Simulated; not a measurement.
GaH6O3P (SMILES [OH][Ga-]([OH])([OH])[PH3+])

The calculation's input:

```
basis:
  gaussian:
    orbitals: def2-SVPD
crystal:
  periodic: [false, false, false]
  atoms:
    - symbol: Ga
      position_ang: [-0.217152, -0.487250, 0.740728]
    - symbol: O
      position_ang: [-1.766929, 0.349219, 1.102839]
    - symbol: O
      position_ang: [1.222206, -0.079428, 1.737174]
    - symbol: O
      position_ang: [-0.283508, -2.107487, -0.034857]
    - symbol: P
      position_ang: [0.419532, 0.882892, -1.364015]
    - symbol: H
      position_ang: [-1.702708, 0.899416, 1.890056]
    - symbol: H
      position_ang: [1.817831, -0.829439, 1.832548]
    - symbol: H
      position_ang: [-1.186682, -2.429822, -0.117990]
    - symbol: H
      position_ang: [0.657959, 2.274039, -1.228894]
    - symbol: H
      position_ang: [1.591908, 0.539033, -2.083848]
    - symbol: H
      position_ang: [-0.487156, 0.931627, -2.453143]
hamiltonian:
  xc: {name: PBE0}
output: {forces: true, orbitals: {seedname: orbitals}}
```

Run with:

```sh
dft run input.yaml --threads 2 --pin off --max-ram 5220MiB --events-out events.jsonl --progress --plain --runs-dir runs
```

Geometry: PBE0-D4/def2-SVP.

Level of theory: isolated molecule in a Gaussian basis; Kohn-Sham density functional theory, functional PBE0.

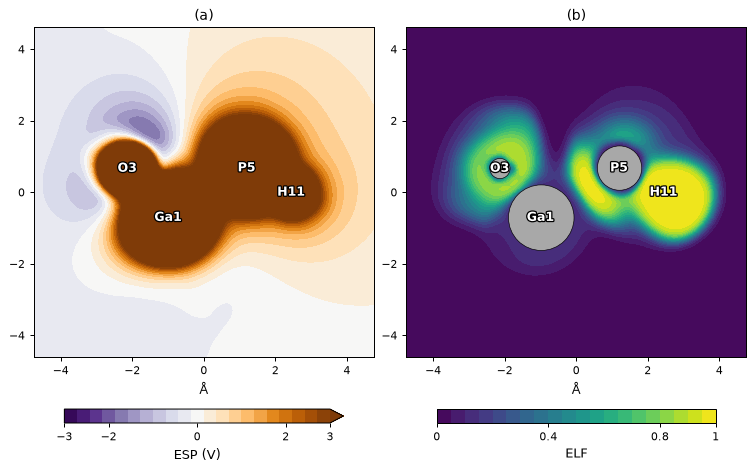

Figure 1. (a) electrostatic potential; (b) electron localisation function on the plane of atoms Ga1, P5 and H11. Grey discs cover the atomic cores in the ELF map.

**Read the bonding off the picture.**

The plane passes through Ga, O, P and H nuclei. Ga–O (1.80 Å): the ELF peaks at about 0.85 in the valence shell of O, 0.6 Å from its nucleus, and is about 0.25 at the midpoint. Ga–P (2.59 Å): the ELF peaks at about 1 in the valence shell of P, 1.0 Å from its nucleus, and is about 0.70 at the midpoint. P–H (1.42 Å): the ELF climbs to about 1 towards the hydrogen, as it does in any bond to H. The ELF also peaks beside O3, away from the bonds: lone-pair regions. In this plane, outside the dense part of the molecule, the potential is most negative (−1.9 V) near O3.

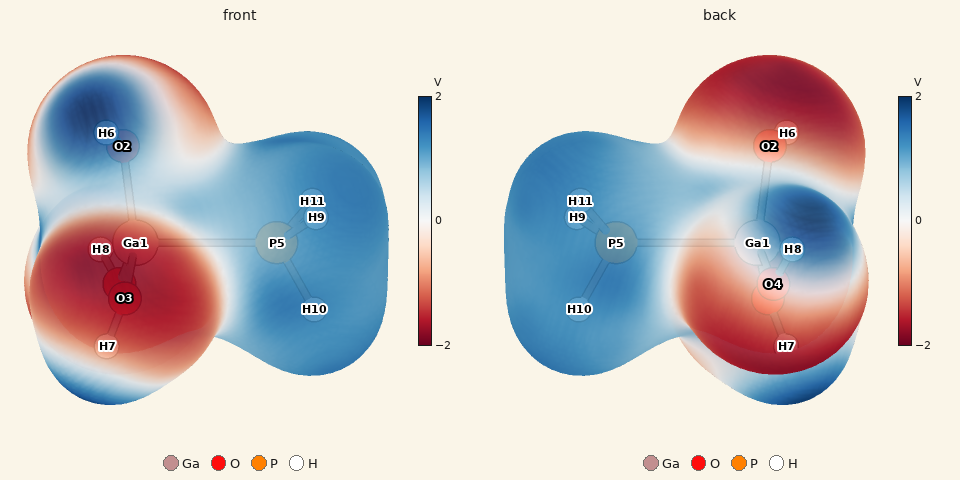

Figure 2. The molecular electrostatic potential painted on the density surface at 0.002 e/bohr³, seen from the front and from behind; the colour scale runs from red (negative) to blue (positive).

**Describe the electrostatic potential map.**

The most negative region (about −1.8 V) lies over O2, O3 and O4, the most positive (about +1.9 V) over H6, H7 and H8.

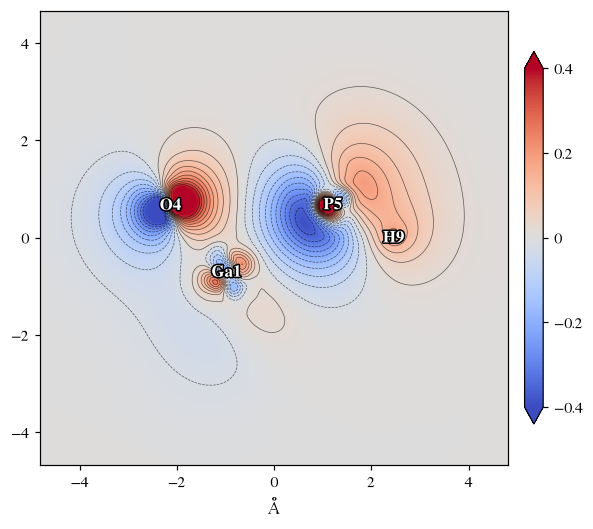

Figure 3. The HOMO on the plane of atoms Ga1, P5 and H9 (values in Å⁻³ᐟ²; the overall sign is arbitrary).

**Describe this orbital and give its energy.**

Its weight (Hirshfeld) is mainly on P5 (about 25 %), O2 (about 20 %), O4 (about 20 %), O3 (about 20 %) and Ga1 (about 5 %); largely a combination of lone pairs on P5, O2, O4 and O3. Its energy is −8.10 eV.

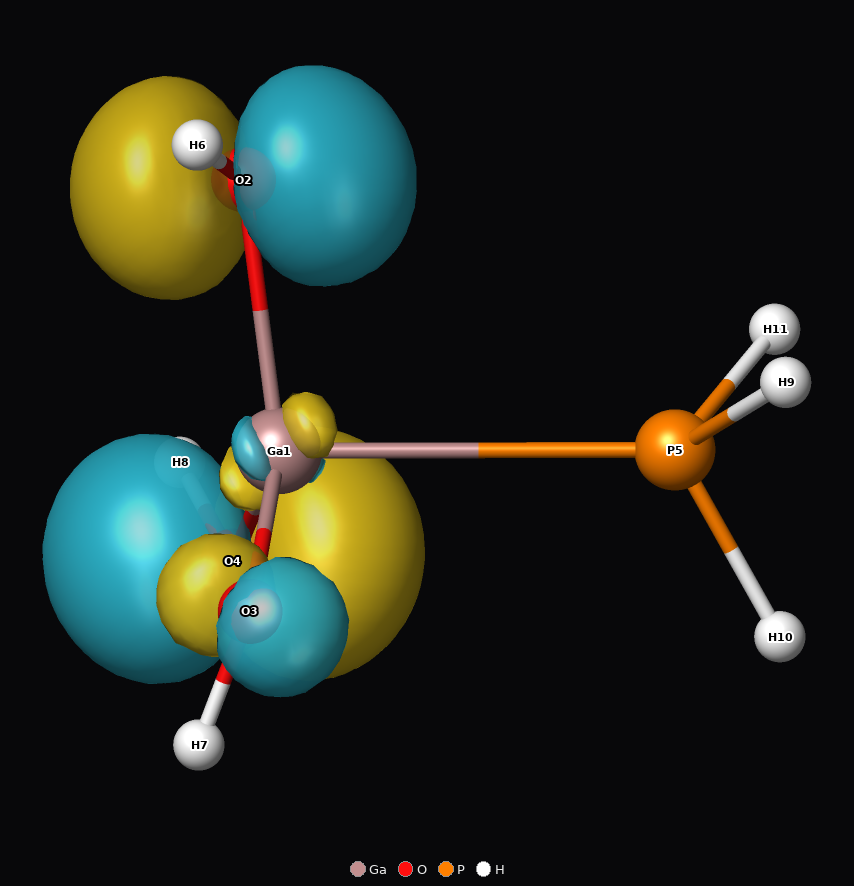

Figure 4. The HOMO−1 at ±0.15 Å⁻³ᐟ² (yellow and cyan are the two phases), seen across its widest extent.

**Describe this orbital and give its energy.**

By Hirshfeld shares it lies mainly on O4 (about 50 %), O2 (about 30 %) and Ga1 (about 10 %); largely a combination of lone pairs on O4 and O2. It is one of a degenerate set, so its orientation is arbitrary. Its energy is −8.35 eV.

Run time: the run behind this (11 atoms in its input) needed 6.6 s of wall time on 2 threads of Arm Neoverse V2. The host was shared, and the program was a development build.
